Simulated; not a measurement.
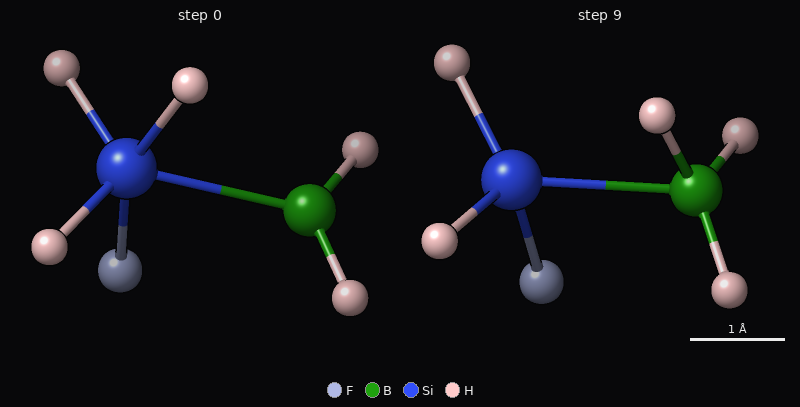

The structure of BSiH₅F (multiplicity 2) before (left) and after (right) a constrained relaxation, at one scale.

A ball-and-stick model, seen from a free direction.

The reaction that was planned forms F1–Si3 and breaks F1–B2 (atoms numbered from 1 in input order).

Method: UKS PBE0-D4/def2-SVP.

Input file:
```yaml
crystal:
  periodic: [false, false, false]
  atoms:
    - {symbol: F, position_ang: [-0.987800, -0.716300, 1.113300]}
    - {symbol: B, position_ang: [-0.536600, -0.226000, -1.107000]}
    - {symbol: Si, position_ang: [0.393900, 0.180800, 0.658100]}
    - {symbol: H, position_ang: [-0.268000, -1.227100, -1.620200]}
    - {symbol: H, position_ang: [-1.354700, 0.517100, -1.447900]}
    - {symbol: H, position_ang: [0.029400, 1.339200, 1.465900]}
    - {symbol: H, position_ang: [1.395900, 0.896600, -0.322500]}
    - {symbol: H, position_ang: [1.327900, -0.764300, 1.260300]}
basis:
  gaussian: {orbitals: def2-SVP}
magnetization: {spin_polarized: true, initial_magnetization: 1}
hamiltonian: {xc: pbe0, dispersion: d4}
relax: {f_tol: 0.04, max_steps: 150, escape_saddle: false, constraints: [{distance: [0, 2]}, {distance: [0, 1]}]}
```

Command:
```bash
dft run in.yaml --threads 4 --pin off --events-out ev --progress --plain --max-ram 9574MiB
```

Question: Describe what moved and what it gained.

Answer: The energy falls by 29.0 kcal/mol in 8 accepted moves (9 points after the start). Largest force component left free by the constraints: 1.3 eV/Å at the start, 0.024 eV/Å at the end. The line search rejected the trial step at point 5 of the run, counted from 0. H7 moves most after the best rigid fit: 0.85 Å. By element the largest moves are H 0.85 Å, B 0.35 Å, F 0.29 Å, Si 0.26 Å. Among the contacts that change: B2–H7 2.369 → 1.290 Å, Si3–H7 1.574 → 1.946 Å, B2–Si3 2.036 → 1.973 Å, B2–H4 1.157 → 1.201 Å. New bonds form: B2–H7 (2.37 → 1.29 Å). Among the angles between lasting bonds that change: F1–Si3–H6 93.9° → 111.5°, Si3–B2–H4 116.8° → 110.5°, Si3–B2–H5 116.8° → 110.5°. The run took 12 s on 4 threads of Arm Neoverse V1, with other jobs on the host.
